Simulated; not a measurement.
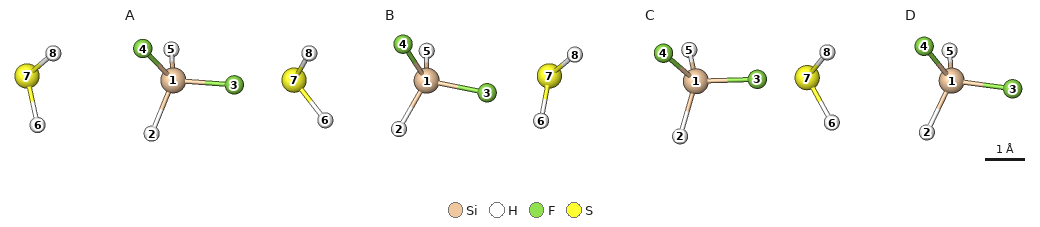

4 geometries from one relaxation of SiH4SF2, in shuffled order. Style: ball-and-stick. Shown at a tilt.

The run was meant to prepare an end point of a later path (reaction) calculation, from a guessed geometry; whether the relaxed structure still is that end point isn't judged here.

The calculation used RKS BLYP/cc-pVDZ. Settings: no spin polarisation; force threshold 0.03 eV/Å; at most 50 steps.

### Put them in the order of the run, from the start to the converged end.

B, D, A, C. They are steps 0, 2, 4, 11, at +3.56 kcal/mol, +1.02 kcal/mol, +0.45 kcal/mol relative to the last. H6 moves most after the best rigid fit: 1.18 Å. By element the largest moves are H 1.18 Å, F 0.44 Å, Si 0.24 Å, S 0.19 Å. Among the contacts that change: Si1–H2 1.449 → 1.492 Å, H6–S7 1.365 → 1.370 Å. The energy falls by 3.56 kcal/mol in 10 accepted moves (11 points after the start). The largest force component goes from 0.97 to 0.021 eV/Å. The line search rejected the trial step at point 7 of the run, counted from 0. The run took 10 s on 2 threads of AMD EPYC 9R14 (Zen 4) (shared host), peak memory 0.14 GiB.
